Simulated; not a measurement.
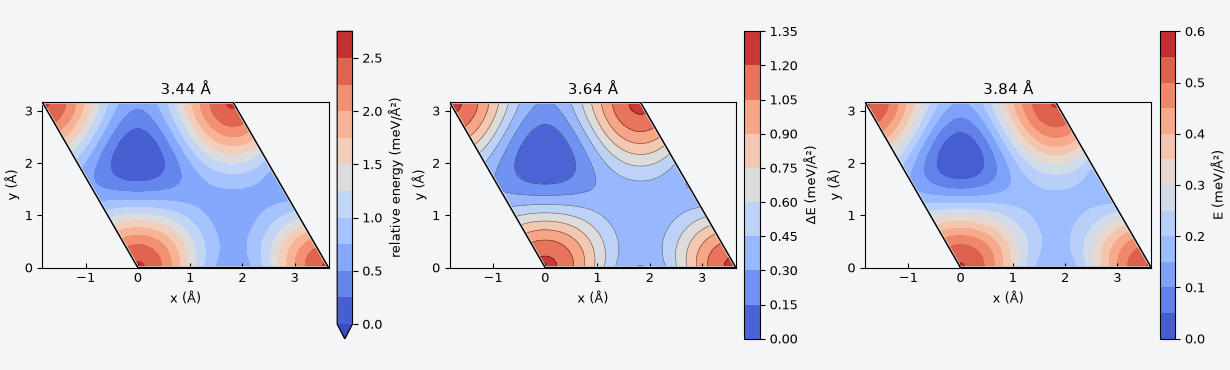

Three maps of one series, each from its own lowest grid point and on its own colour scale; the layer distance changes from map to map. A bilayer of two ZrS₂ sheets of the 1T type (6 atoms in the cell). 
- The upper layer of a bilayer is slid over the lower one; relaxed at each slide: nothing; the origin of the map has S6 above S2.
- Places are given modulo a cell vector. The map is drawn in real space over the plane of the slide.
- The grid has 6 × 6 points.
- All energies are given in meV/Å² relative to the lowest grid point.
- At a held distance the lowest stacking need not be the one that binds best once the distance relaxes.
- All numbers below come from an electronic-structure code, DFT PBE+D3(BJ), scalar-relativistic, plane waves, PAW. Settings: cutoff 420 eV, k-mesh 9×9×1, gaussian smearing 0.05 eV, no spin polarisation.

Drawn: filled contours, the outline of one cell of the plane. Between grid points the surface is interpolated.

The span runs from the lowest to the highest grid point.

| layer distance | lowest grid point | span (meV/Å²) |
| --- | --- | --- |
| 3.44 Å | S above S of a deeper plane, the Zr behind them above Zr | 2.52 |
| 3.64 Å | S above S of a deeper plane, the Zr behind them above Zr | 1.23 |
| 3.84 Å | S above S of a deeper plane, the Zr behind them above Zr | 0.55 |

One more map of the series was computed, for the layer distance 3.79 Å. What do you expect for it?

A straight line of ln(span) against the layer distance through the 3 maps has the slope −3.8 per Å (a decay length of 0.26 Å) and gives 0.678 meV/Å² at 3.79 Å. The computed span is 0.683 meV/Å², above the fit by 1 %. The lowest grid point is S above S of a deeper plane, the Zr behind them above Zr, as for 3.44 Å, 3.64 Å and 3.84 Å.

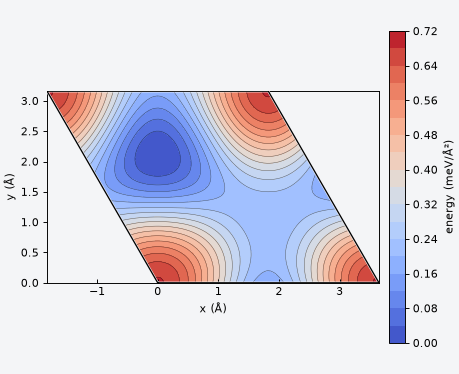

The map for 3.79 Å.

PAW datasets: the set soft_1.

Cost: 4 timed runs behind this (inputs of 6 atoms) took 3.1 to 7.8 min of wall time each, on one thread of various Arm Neoverse and Intel Xeon processors. Launch command: `dft run input.yaml --threads 1 --pin off --max-ram 3072MiB --backend cpu --events-out ev --progress --plain --runs-dir out`. The hosts were shared with other jobs. The program was a development build.
